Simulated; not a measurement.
Abstraction of F: CHBrF2 + C2HF2Si → CHBrF + C2HF3Si

Gas-phase species: CHBrF2 (bromodifluoromethane) `FC(F)Br`, singlet; C2HF2Si `C#C[Si](F)F`, doublet; CHBrF `F[CH]Br`, doublet; C2HF3Si `C#C[Si](F)(F)F`, singlet. A radical takes F: the energy is the difference in strength between the C–F bond broken and the Si–F bond made.

Shapes, held fixed at every level: PBE0-D4/def2-TZVP. Programs: an electronic-structure code. The zero-point and thermal change to 298 K, harmonic and unscaled (PBE0-D4/def2-TZVP), is -4.1 kJ/mol.

```csv
level,kind,ΔH(298 K) (kJ/mol),less CCSD(T)/def2-TZVPP
MP2/def2-TZVPP,perturbation theory,-198.3,+1.2
SPW92/def2-TZVPP,LDA,-161.2,+38.3
PBE-D4/def2-TZVPP,GGA,-167.8,+31.7
r2SCAN-D4/def2-TZVPP,meta-GGA,-190.3,+9.2
PBE0-D4/def2-TZVPP,global hybrid,-181.7,+17.8
r2SCAN0-D4/def2-TZVPP,global hybrid,-198.7,+0.8
CCSD(T)/def2-SVP,coupled cluster or CI,-172.5,+27.0
CCSD(T)/def2-TZVPP,coupled cluster or CI,-199.5,0.0
```

The highest level, CCSD(T)/def2-TZVPP, gives ΔH(298 K) = -199.5 kJ/mol; the levels span -199.5 to -161.2. The column of differences is taken from that level and isn't an error. No measured value is set beside it here. Open shells run unrestricted. Relativity is left out for Br. Outer-core shells of Br are correlated, in sets that cover them unevenly.

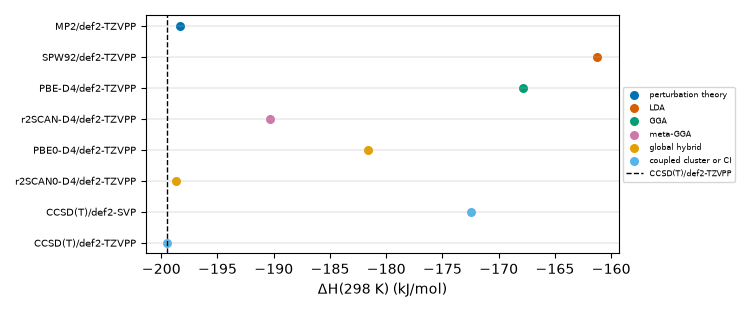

The values of the table, level by level.

Timing: 25 timed runs behind this (inputs of 4 to 7 atoms) took 0.85 s to 2.4 min of wall time each (median 3.8 s), on 2 to 4 threads of Arm Neoverse V1 (where recorded). Among them: PBE-D4/def2-TZVPP single point (3 runs), 1.6 to 2.1 s each; CCSD(T)/def2-TZVPP single point (3 runs), 37 s to 2.4 min each. Each time covers all that its run computed. Some hosts were shared, and the program was a development build.
